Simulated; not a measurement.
The system is Pb(110) monolayer.

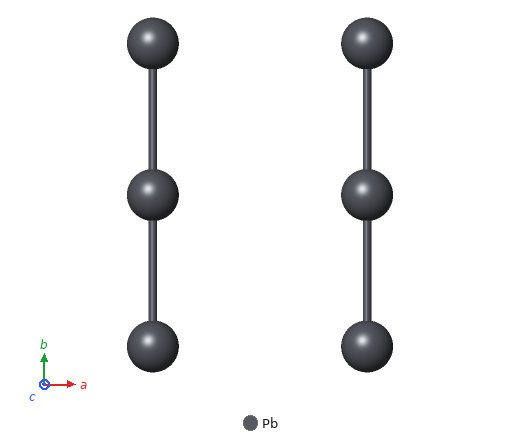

The structure (lead dark grey). 2×3×1 cells are drawn.

The cell holds 1 atom: 1 Pb. Cell: a = 4.950 Å, b = 3.500 Å, c = 18.000 Å, α = 90.0°, β = 90.0°, γ = 90.0°. Vacuum lies along c.

```xyz
1
Lattice="4.9500 0.0000 0.0000 0.0000 3.5002 0.0000 0.0000 0.0000 18.0000" Properties=species:S:1:pos:R:3
Pb    2.4750    1.7501    9.0000
```

Level of theory: plane-wave DFT, PBE, built-in PAW. Settings: metal Pb, face 110, setting 1 layer.

Running mean over 1.75 Å of the planar mean; the ramp of the sawtooth is left out.

**Question.** Give the electron's electrostatic potential energy less the Fermi level against z at this level of theory.

In the vacuum the potential turns flat, and its height over the Fermi level, 4.02 eV, is the work function of the face beside that plateau.

Table of electron's electrostatic potential energy less the Fermi level by z:

| z (Å) | electron's electrostatic potential energy less the Fermi level (eV) |
| --- | --- |
| 3.0 | 4.02 |
| 3.5 | 4.02 |
| 4.0 | 4.02 |
| 4.5 | 4.01 |
| 5.0 | 4.01 |
| 5.5 | 3.99 |
| 6.0 | 3.95 |
| 6.5 | 3.82 |
| 7.0 | 3.45 |
| 7.5 | 2.23 |
| 8.0 | -0.214 |
| 8.5 | -2.74 |
| 9.0 | -4.02 |
| 9.5 | -2.74 |
| 10.0 | -0.214 |
| 10.5 | 2.23 |
| 11.0 | 3.45 |
| 11.5 | 3.82 |
| 12.0 | 3.95 |
| 12.5 | 3.99 |
| 13.0 | 4.01 |
| 13.5 | 4.01 |
| 14.0 | 4.02 |
| 14.5 | 4.02 |
| 15.0 | 4.02 |

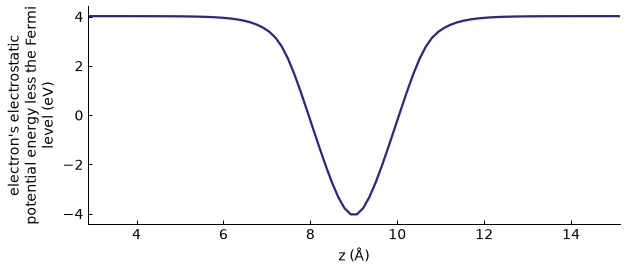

Electron's electrostatic potential energy less the Fermi level, plotted against z.

Wall times in the study that this comes from, which may hold more runs than are used here (SCF, PBE, Pb, k-mesh 8×12×1, cutoff 420 eV), all on 2 threads of Arm Neoverse N1, shared host:

| atoms | runs | wall time |
| --- | --- | --- |
| 1 | 1 | 16 s |
| 2 | 1 | 26 s |
| 3 | 1 | 39 s |
| 4 | 1 | 58 s |
| 5 | 1 | 84 s |
| 6 | 1 | 1.8 min |
| 8 | 1 | 3.2 min |
| 10 | 1 | 4.6 min |
| 13 | 1 | 7.7 min |
| 7 | 3 | 94 s to 3 min each |

[Logs are printed without paths, hosts, clocks, repeated set-up lines and the standing remarks that a program may print on its own settings, such as how far it seeks lower states.]

[Hosts, paths, dates, database ids (printed as entryN), source tags and the programs' standing remarks are cut or masked in the printed files.]

[Maps of the electrostatic potential energy from the program leave out the sawtooth potential of an applied field or a dipole correction, so their vacuum need not be flat; planar profiles and work functions include it.]
